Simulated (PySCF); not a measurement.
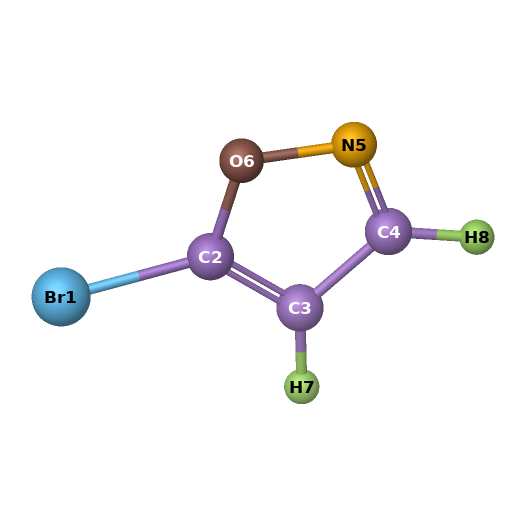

The computed structure is the end point of a PBE0-D3(BJ)/def2-SVP optimisation. No frequency run is at hand to confirm it as a minimum. Method: B3LYP/pcJ-1 (pcSseg-1 on Br) indirect spin-spin coupling, non-relativistic, gas phase (PySCF 2.14.0). Isotopes: 13C, 1H, 15N, 17O.

Give the spin–spin coupling constants of these pairs, with the number of bonds between them: C3/C4, C3/H7, C4/N5, N5/O6, C2/H7, C2/C4, C3/O6, C3/N5, C4/H7, N5/H8, O6/H7, H7/H8.

```csv
pair,bonds apart,J (Hz)
"C3, C4",1,56.6
"C3, H7",1,199.7
"C4, N5",1,5.0
"N5, O6",1,−46.2
"C2, H7",2,8.4
"C2, C4",2,7.9
"C3, O6",2,−4.5
"C3, N5",2,1.1
"C4, H7",2,6.9
"N5, H8",2,−16.5
"O6, H7",3,−3.1
"H7, H8",3,2.1
```

Time and hardware: the PySCF run behind this (8 atoms in its input) took 43 s (wall time) on one thread of Arm Neoverse V1, with a peak memory of 0.84 GiB. The host was shared, so the time is rough.
